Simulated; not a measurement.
**Molecular dynamics of CH7FOSi2 (part 1 of 5)**

System: CH7FOSi2.
Method: RKS PBE0/def2-SVP.

It belongs to a series of runs on one base structure; here: dynamics from the highest image of the converged band. Figures and captions count atoms from 1; the log counts them from 0 in places.

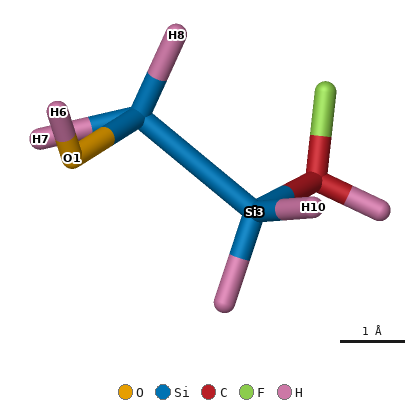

The starting structure (stick view, seen at a tilt; atoms are numbered from 1 in the order of the input).

**Results in brief**

- outcome: finished
- mean temperature over the second half: 331 K
- trajectory: 143 steps, 71.5 fs
- ensemble: nve
- temperature in the input: 100.0 K
- time step: 0.5 fs
- potential energy (last step): −21645.5179 eV
- mean-field energy (last step): −21645.5179 eV
- largest force (length of the vector) (last step): 2.639 eV/Å
- hardware: 2 threads of AMD EPYC (Zen 3), 16 GiB of memory available, shared host
- wall time: 5 min (CPU time 9.8 min)
- peak memory: 0.29 GiB

**Notes**

So short a trajectory is not equilibrated.

**The input**
```yaml
crystal:
  periodic: [false, false, false]
  atoms:
    - { symbol: O, position_ang: [-2.305461, -0.73053, 1.434052] }
    - { symbol: Si, position_ang: [-1.408018, -0.006609, -0.113438] }
    - { symbol: Si, position_ang: [0.877764, -0.242267, 0.385413] }
    - { symbol: C, position_ang: [1.807902, 0.286141, -1.198376] }
    - { symbol: F, position_ang: [1.253271, 1.46275, -1.672313] }
    - { symbol: H, position_ang: [-3.003773, -0.130353, 1.737098] }
    - { symbol: H, position_ang: [-2.59475, -1.053221, 0.214884] }
    - { symbol: H, position_ang: [-1.689271, 1.467098, 0.011998] }
    - { symbol: H, position_ang: [1.226432, -1.667091, 0.686107] }
    - { symbol: H, position_ang: [1.312183, 0.605106, 1.542181] }
    - { symbol: H, position_ang: [1.715582, -0.491129, -1.977688] }
    - { symbol: H, position_ang: [2.885139, 0.444805, -1.016017] }
basis:
  gaussian: { orbitals: def2-SVP }
hamiltonian:
  xc: pbe0
md:
  timestep: 0.5
  n_steps: 143
  ensemble: nve
  temperature: 100.0
  initial_velocities: maxwell_boltzmann
  seed: 4977
```

Launched with:
```bash
dft run input.yaml --threads 2 --pin off --max-ram 3072MiB --backend cpu --events-out ev --progress --plain --runs-dir out
```

**What the program printed**
```
Engine: dft, x86_64-unknown-linux-gnu
Functional definition: PBE0
  parameter a = 0.25
  parameter kappa = 0.804
  parameter beta = 0.06672455060314922
  exchange = (1 - a)*pbe_x(kappa = kappa, mu = beta*pi^2/3) + a*exact_x
  correlation = pbe_c(beta = beta)
1175 factors; integrals over basis functions are off by at most 4.0e-4 eV
mean field evaluation 1: about -21640.4747 eV, gradient 5.0e1 eV
mean field evaluation 2: about -21626.4299 eV, gradient 9.5e1 eV
mean field evaluation 4: about -21645.1845 eV, gradient 4.9e0 eV
mean field evaluation 8: about -21645.2549 eV, gradient 5.2e-2 eV
mean field evaluation 16: about -21645.2549 eV, gradient 1.7e-5 eV
mean field -21645.25487743 eV, -795.4484450650 hartree, gradient 1.7e-5 eV, S^2 0.000000; 0 other end points of the search recorded, 0 dependent functions left out
the calculation of the forces begins
reference -21645.25490502 eV, -795.4484460789 hartree; 29, 29 occupied and 84, 84 virtual orbitals, 1175 factors
md step     0: t =     0.00 fs  T =   100.0 K  F+E_penalty+E_count = -21645.25487743 eV  E_kin = 0.129260 eV  conserved = -21645.12561743 eV  (26 SCF iters)
these checks for a lower state are left out or cut short: starts, cluster_reference, orbital_swaps, neighbouring_geometries, increment
1175 factors; integrals over basis functions are off by at most 4.0e-4 eV
mean field -21645.25138278 eV, -795.4483166390 hartree, gradient 9.6e-6 eV, S^2 0.000000; 0 other end points of the search recorded, 0 dependent functions left out
the calculation of the forces begins
reference -21645.25141039 eV, -795.4483176535 hartree; 29, 29 occupied and 84, 84 virtual orbitals, 1175 factors
md step     1: t =     0.50 fs  T =    97.4 K  F+E_penalty+E_count = -21645.25138278 eV  E_kin = 0.125861 eV  conserved = -21645.12552135 eV  (31 SCF iters)
[... from here on the SCF iterations and repeated set-up lines of each step are left out, up to the last step ...]
md step     2: t =     1.00 fs  T =    90.4 K  F+E_penalty+E_count = -21645.24211047 eV  E_kin = 0.116794 eV  conserved = -21645.12531638 eV  (30 SCF iters)
md step     3: t =     1.50 fs  T =    81.3 K  F+E_penalty+E_count = -21645.23022132 eV  E_kin = 0.105143 eV  conserved = -21645.12507838 eV  (31 SCF iters)
md step     4: t =     2.00 fs  T =    73.2 K  F+E_penalty+E_count = -21645.21943420 eV  E_kin = 0.094555 eV  conserved = -21645.12487958 eV  (31 SCF iters)
md step     5: t =     2.50 fs  T =    68.2 K  F+E_penalty+E_count = -21645.21288587 eV  E_kin = 0.088118 eV  conserved = -21645.12476757 eV  (31 SCF iters)
md step     6: t =     3.00 fs  T =    67.8 K  F+E_penalty+E_count = -21645.21236456 eV  E_kin = 0.087606 eV  conserved = -21645.12475827 eV  (31 SCF iters)
md step     7: t =     3.50 fs  T =    72.1 K  F+E_penalty+E_count = -21645.21805120 eV  E_kin = 0.093216 eV  conserved = -21645.12483509 eV  (31 SCF iters)
md step     8: t =     4.00 fs  T =    80.3 K  F+E_penalty+E_count = -21645.22878785 eV  E_kin = 0.103834 eV  conserved = -21645.12495395 eV  (31 SCF iters)
md step     9: t =     4.50 fs  T =    91.1 K  F+E_penalty+E_count = -21645.24278759 eV  E_kin = 0.117732 eV  conserved = -21645.12505524 eV  (31 SCF iters)
md step    10: t =     5.00 fs  T =   103.3 K  F+E_penalty+E_count = -21645.25857286 eV  E_kin = 0.133485 eV  conserved = -21645.12508763 eV  (31 SCF iters)
md step    11: t =     5.50 fs  T =   116.6 K  F+E_penalty+E_count = -21645.27577448 eV  E_kin = 0.150740 eV  conserved = -21645.12503420 eV  (30 SCF iters)
md step    12: t =     6.00 fs  T =   131.9 K  F+E_penalty+E_count = -21645.29538452 eV  E_kin = 0.170456 eV  conserved = -21645.12492819 eV  (31 SCF iters)
md step    13: t =     6.50 fs  T =   150.4 K  F+E_penalty+E_count = -21645.31924780 eV  E_kin = 0.194408 eV  conserved = -21645.12483996 eV  (30 SCF iters)
md step    14: t =     7.00 fs  T =   173.4 K  F+E_penalty+E_count = -21645.34900049 eV  E_kin = 0.224160 eV  conserved = -21645.12484086 eV  (30 SCF iters)
md step    15: t =     7.50 fs  T =   201.2 K  F+E_penalty+E_count = -21645.38500330 eV  E_kin = 0.260035 eV  conserved = -21645.12496845 eV  (29 SCF iters)
md step    16: t =     8.00 fs  T =   232.5 K  F+E_penalty+E_count = -21645.42578731 eV  E_kin = 0.300572 eV  conserved = -21645.12521523 eV  (30 SCF iters)
md step    17: t =     8.50 fs  T =   265.1 K  F+E_penalty+E_count = -21645.46821570 eV  E_kin = 0.342693 eV  conserved = -21645.12552260 eV  (28 SCF iters)
md step    18: t =     9.00 fs  T =   296.0 K  F+E_penalty+E_count = -21645.50840806 eV  E_kin = 0.382633 eV  conserved = -21645.12577538 eV  (29 SCF iters)
md step    19: t =     9.50 fs  T =   323.1 K  F+E_penalty+E_count = -21645.54344350 eV  E_kin = 0.417623 eV  conserved = -21645.12582038 eV  (29 SCF iters)
md step    20: t =    10.00 fs  T =   346.5 K  F+E_penalty+E_count = -21645.57347402 eV  E_kin = 0.447915 eV  conserved = -21645.12555909 eV  (30 SCF iters)
md step    21: t =    10.50 fs  T =   369.6 K  F+E_penalty+E_count = -21645.60286794 eV  E_kin = 0.477768 eV  conserved = -21645.12509998 eV  (29 SCF iters)
md step    22: t =    11.00 fs  T =   397.3 K  F+E_penalty+E_count = -21645.63839389 eV  E_kin = 0.513603 eV  conserved = -21645.12479128 eV  (30 SCF iters)
md step    23: t =    11.50 fs  T =   432.7 K  F+E_penalty+E_count = -21645.68425990 eV  E_kin = 0.559289 eV  conserved = -21645.12497088 eV  (30 SCF iters)
md step    24: t =    12.00 fs  T =   473.4 K  F+E_penalty+E_count = -21645.73759227 eV  E_kin = 0.611973 eV  conserved = -21645.12561917 eV  (30 SCF iters)
md step    25: t =    12.50 fs  T =   512.6 K  F+E_penalty+E_count = -21645.78896755 eV  E_kin = 0.662623 eV  conserved = -21645.12634409 eV  (30 SCF iters)
md step    26: t =    13.00 fs  T =   542.6 K  F+E_penalty+E_count = -21645.82808526 eV  E_kin = 0.701356 eV  conserved = -21645.12672881 eV  (30 SCF iters)
md step    27: t =    13.50 fs  T =   559.5 K  F+E_penalty+E_count = -21645.84980748 eV  E_kin = 0.723182 eV  conserved = -21645.12662595 eV  (30 SCF iters)
md step    28: t =    14.00 fs  T =   564.9 K  F+E_penalty+E_count = -21645.85638156 eV  E_kin = 0.730219 eV  conserved = -21645.12616235 eV  (30 SCF iters)
md step    29: t =    14.50 fs  T =   564.8 K  F+E_penalty+E_count = -21645.85559187 eV  E_kin = 0.730006 eV  conserved = -21645.12558537 eV  (30 SCF iters)
md step    30: t =    15.00 fs  T =   566.2 K  F+E_penalty+E_count = -21645.85696416 eV  E_kin = 0.731833 eV  conserved = -21645.12513078 eV  (30 SCF iters)
md step    31: t =    15.50 fs  T =   574.9 K  F+E_penalty+E_count = -21645.86805437 eV  E_kin = 0.743103 eV  conserved = -21645.12495171 eV  (30 SCF iters)
md step    32: t =    16.00 fs  T =   593.3 K  F+E_penalty+E_count = -21645.89199686 eV  E_kin = 0.766908 eV  conserved = -21645.12508884 eV  (30 SCF iters)
md step    33: t =    16.50 fs  T =   619.9 K  F+E_penalty+E_count = -21645.92678971 eV  E_kin = 0.801306 eV  conserved = -21645.12548344 eV  (29 SCF iters)
md step    34: t =    17.00 fs  T =   650.0 K  F+E_penalty+E_count = -21645.96617477 eV  E_kin = 0.840164 eV  conserved = -21645.12601095 eV  (30 SCF iters)
md step    35: t =    17.50 fs  T =   677.0 K  F+E_penalty+E_count = -21646.00159662 eV  E_kin = 0.875085 eV  conserved = -21645.12651118 eV  (29 SCF iters)
md step    36: t =    18.00 fs  T =   694.7 K  F+E_penalty+E_count = -21646.02478936 eV  E_kin = 0.898000 eV  conserved = -21645.12678965 eV  (28 SCF iters)
md step    37: t =    18.50 fs  T =   699.5 K  F+E_penalty+E_count = -21646.03086179 eV  E_kin = 0.904222 eV  conserved = -21645.12663951 eV  (30 SCF iters)
md step    38: t =    19.00 fs  T =   692.7 K  F+E_penalty+E_count = -21646.02140039 eV  E_kin = 0.895431 eV  conserved = -21645.12596928 eV  (30 SCF iters)
md step    39: t =    19.50 fs  T =   681.3 K  F+E_penalty+E_count = -21646.00561854 eV  E_kin = 0.880596 eV  conserved = -21645.12502295 eV  (30 SCF iters)
md step    40: t =    20.00 fs  T =   674.7 K  F+E_penalty+E_count = -21645.99656747 eV  E_kin = 0.872158 eV  conserved = -21645.12440966 eV  (30 SCF iters)
md step    41: t =    20.50 fs  T =   679.1 K  F+E_penalty+E_count = -21646.00242506 eV  E_kin = 0.877775 eV  conserved = -21645.12464993 eV  (30 SCF iters)
md step    42: t =    21.00 fs  T =   691.4 K  F+E_penalty+E_count = -21646.01933057 eV  E_kin = 0.893716 eV  conserved = -21645.12561432 eV  (30 SCF iters)
md step    43: t =    21.50 fs  T =   701.5 K  F+E_penalty+E_count = -21646.03331043 eV  E_kin = 0.906706 eV  conserved = -21645.12660440 eV  (30 SCF iters)
md step    44: t =    22.00 fs  T =   698.7 K  F+E_penalty+E_count = -21646.03015745 eV  E_kin = 0.903158 eV  conserved = -21645.12699913 eV  (30 SCF iters)
md step    45: t =    22.50 fs  T =   679.1 K  F+E_penalty+E_count = -21646.00446553 eV  E_kin = 0.877793 eV  conserved = -21645.12667228 eV  (30 SCF iters)
md step    46: t =    23.00 fs  T =   646.6 K  F+E_penalty+E_count = -21645.96169061 eV  E_kin = 0.835787 eV  conserved = -21645.12590411 eV  (30 SCF iters)
md step    47: t =    23.50 fs  T =   610.4 K  F+E_penalty+E_count = -21645.91407391 eV  E_kin = 0.788971 eV  conserved = -21645.12510245 eV  (29 SCF iters)
md step    48: t =    24.00 fs  T =   580.1 K  F+E_penalty+E_count = -21645.87442460 eV  E_kin = 0.749837 eV  conserved = -21645.12458795 eV  (29 SCF iters)
md step    49: t =    24.50 fs  T =   562.1 K  F+E_penalty+E_count = -21645.85109145 eV  E_kin = 0.726594 eV  conserved = -21645.12449720 eV  (29 SCF iters)
md step    50: t =    25.00 fs  T =   557.7 K  F+E_penalty+E_count = -21645.84569745 eV  E_kin = 0.720902 eV  conserved = -21645.12479575 eV  (29 SCF iters)
md step    51: t =    25.50 fs  T =   563.4 K  F+E_penalty+E_count = -21645.85355973 eV  E_kin = 0.728208 eV  conserved = -21645.12535136 eV  (29 SCF iters)
md step    52: t =    26.00 fs  T =   572.3 K  F+E_penalty+E_count = -21645.86575745 eV  E_kin = 0.739764 eV  conserved = -21645.12599364 eV  (30 SCF iters)
md step    53: t =    26.50 fs  T =   576.7 K  F+E_penalty+E_count = -21645.87195421 eV  E_kin = 0.745441 eV  conserved = -21645.12651339 eV  (29 SCF iters)
md step    54: t =    27.00 fs  T =   570.3 K  F+E_penalty+E_count = -21645.86385352 eV  E_kin = 0.737200 eV  conserved = -21645.12665371 eV  (29 SCF iters)
md step    55: t =    27.50 fs  T =   551.6 K  F+E_penalty+E_count = -21645.83918220 eV  E_kin = 0.712967 eV  conserved = -21645.12621521 eV  (26 SCF iters)
md step    56: t =    28.00 fs  T =   525.4 K  F+E_penalty+E_count = -21645.80447148 eV  E_kin = 0.679166 eV  conserved = -21645.12530514 eV  (30 SCF iters)
md step    57: t =    28.50 fs  T =   501.8 K  F+E_penalty+E_count = -21645.77310715 eV  E_kin = 0.648631 eV  conserved = -21645.12447627 eV  (30 SCF iters)
md step    58: t =    29.00 fs  T =   489.5 K  F+E_penalty+E_count = -21645.75711637 eV  E_kin = 0.632745 eV  conserved = -21645.12437164 eV  (30 SCF iters)
md step    59: t =    29.50 fs  T =   489.7 K  F+E_penalty+E_count = -21645.75800734 eV  E_kin = 0.632924 eV  conserved = -21645.12508339 eV  (30 SCF iters)
md step    60: t =    30.00 fs  T =   494.7 K  F+E_penalty+E_count = -21645.76549497 eV  E_kin = 0.639461 eV  conserved = -21645.12603446 eV  (29 SCF iters)
md step    61: t =    30.50 fs  T =   494.4 K  F+E_penalty+E_count = -21645.76567579 eV  E_kin = 0.639111 eV  conserved = -21645.12656490 eV  (30 SCF iters)
md step    62: t =    31.00 fs  T =   482.9 K  F+E_penalty+E_count = -21645.75066854 eV  E_kin = 0.624217 eV  conserved = -21645.12645125 eV  (30 SCF iters)
md step    63: t =    31.50 fs  T =   461.3 K  F+E_penalty+E_count = -21645.72220048 eV  E_kin = 0.596297 eV  conserved = -21645.12590355 eV  (29 SCF iters)
md step    64: t =    32.00 fs  T =   435.9 K  F+E_penalty+E_count = -21645.68871470 eV  E_kin = 0.563428 eV  conserved = -21645.12528674 eV  (29 SCF iters)
md step    65: t =    32.50 fs  T =   413.9 K  F+E_penalty+E_count = -21645.65991677 eV  E_kin = 0.535041 eV  conserved = -21645.12487616 eV  (29 SCF iters)
md step    66: t =    33.00 fs  T =   400.5 K  F+E_penalty+E_count = -21645.64247049 eV  E_kin = 0.517707 eV  conserved = -21645.12476321 eV  (30 SCF iters)
md step    67: t =    33.50 fs  T =   397.3 K  F+E_penalty+E_count = -21645.63839845 eV  E_kin = 0.513499 eV  conserved = -21645.12489944 eV  (29 SCF iters)
md step    68: t =    34.00 fs  T =   402.7 K  F+E_penalty+E_count = -21645.64567127 eV  E_kin = 0.520478 eV  conserved = -21645.12519318 eV  (28 SCF iters)
md step    69: t =    34.50 fs  T =   413.1 K  F+E_penalty+E_count = -21645.65960078 eV  E_kin = 0.534036 eV  conserved = -21645.12556437 eV  (29 SCF iters)
md step    70: t =    35.00 fs  T =   424.2 K  F+E_penalty+E_count = -21645.67421015 eV  E_kin = 0.548289 eV  conserved = -21645.12592075 eV  (28 SCF iters)
md step    71: t =    35.50 fs  T =   431.5 K  F+E_penalty+E_count = -21645.68384779 eV  E_kin = 0.557740 eV  conserved = -21645.12610814 eV  (29 SCF iters)
md step    72: t =    36.00 fs  T =   433.0 K  F+E_penalty+E_count = -21645.68561891 eV  E_kin = 0.559675 eV  conserved = -21645.12594350 eV  (28 SCF iters)
md step    73: t =    36.50 fs  T =   430.6 K  F+E_penalty+E_count = -21645.68199723 eV  E_kin = 0.556604 eV  conserved = -21645.12539282 eV  (28 SCF iters)
md step    74: t =    37.00 fs  T =   430.3 K  F+E_penalty+E_count = -21645.68101223 eV  E_kin = 0.556243 eV  conserved = -21645.12476873 eV  (29 SCF iters)
md step    75: t =    37.50 fs  T =   438.5 K  F+E_penalty+E_count = -21645.69145553 eV  E_kin = 0.566837 eV  conserved = -21645.12461831 eV  (29 SCF iters)
md step    76: t =    38.00 fs  T =   456.4 K  F+E_penalty+E_count = -21645.71509599 eV  E_kin = 0.589890 eV  conserved = -21645.12520553 eV  (29 SCF iters)
md step    77: t =    38.50 fs  T =   477.3 K  F+E_penalty+E_count = -21645.74315129 eV  E_kin = 0.616993 eV  conserved = -21645.12615785 eV  (28 SCF iters)
md step    78: t =    39.00 fs  T =   491.2 K  F+E_penalty+E_count = -21645.76170324 eV  E_kin = 0.634907 eV  conserved = -21645.12679618 eV  (29 SCF iters)
md step    79: t =    39.50 fs  T =   491.1 K  F+E_penalty+E_count = -21645.76150567 eV  E_kin = 0.634769 eV  conserved = -21645.12673700 eV  (29 SCF iters)
md step    80: t =    40.00 fs  T =   477.8 K  F+E_penalty+E_count = -21645.74369927 eV  E_kin = 0.617588 eV  conserved = -21645.12611115 eV  (30 SCF iters)
md step    81: t =    40.50 fs  T =   458.5 K  F+E_penalty+E_count = -21645.71805167 eV  E_kin = 0.592711 eV  conserved = -21645.12534066 eV  (29 SCF iters)
md step    82: t =    41.00 fs  T =   442.4 K  F+E_penalty+E_count = -21645.69669511 eV  E_kin = 0.571882 eV  conserved = -21645.12481288 eV  (29 SCF iters)
md step    83: t =    41.50 fs  T =   435.9 K  F+E_penalty+E_count = -21645.68818772 eV  E_kin = 0.563501 eV  conserved = -21645.12468691 eV  (30 SCF iters)
md step    84: t =    42.00 fs  T =   441.0 K  F+E_penalty+E_count = -21645.69487637 eV  E_kin = 0.569974 eV  conserved = -21645.12490272 eV  (30 SCF iters)
md step    85: t =    42.50 fs  T =   455.1 K  F+E_penalty+E_count = -21645.71358740 eV  E_kin = 0.588277 eV  conserved = -21645.12531005 eV  (30 SCF iters)
md step    86: t =    43.00 fs  T =   473.5 K  F+E_penalty+E_count = -21645.73784163 eV  E_kin = 0.612063 eV  conserved = -21645.12577900 eV  (30 SCF iters)
md step    87: t =    43.50 fs  T =   490.3 K  F+E_penalty+E_count = -21645.75995580 eV  E_kin = 0.633743 eV  conserved = -21645.12621258 eV  (30 SCF iters)
md step    88: t =    44.00 fs  T =   500.0 K  F+E_penalty+E_count = -21645.77274672 eV  E_kin = 0.646252 eV  conserved = -21645.12649423 eV  (30 SCF iters)
md step    89: t =    44.50 fs  T =   499.0 K  F+E_penalty+E_count = -21645.77150354 eV  E_kin = 0.645043 eV  conserved = -21645.12646061 eV  (30 SCF iters)
md step    90: t =    45.00 fs  T =   487.7 K  F+E_penalty+E_count = -21645.75645356 eV  E_kin = 0.630452 eV  conserved = -21645.12600161 eV  (29 SCF iters)
md step    91: t =    45.50 fs  T =   471.1 K  F+E_penalty+E_count = -21645.73418689 eV  E_kin = 0.608923 eV  conserved = -21645.12526385 eV  (30 SCF iters)
md step    92: t =    46.00 fs  T =   456.9 K  F+E_penalty+E_count = -21645.71524789 eV  E_kin = 0.590533 eV  conserved = -21645.12471508 eV  (28 SCF iters)
md step    93: t =    46.50 fs  T =   450.6 K  F+E_penalty+E_count = -21645.70730405 eV  E_kin = 0.582487 eV  conserved = -21645.12481669 eV  (30 SCF iters)
md step    94: t =    47.00 fs  T =   451.2 K  F+E_penalty+E_count = -21645.70870071 eV  E_kin = 0.583166 eV  conserved = -21645.12553489 eV  (30 SCF iters)
md step    95: t =    47.50 fs  T =   450.8 K  F+E_penalty+E_count = -21645.70903996 eV  E_kin = 0.582714 eV  conserved = -21645.12632618 eV  (30 SCF iters)
md step    96: t =    48.00 fs  T =   441.2 K  F+E_penalty+E_count = -21645.69694900 eV  E_kin = 0.570305 eV  conserved = -21645.12664435 eV  (30 SCF iters)
```
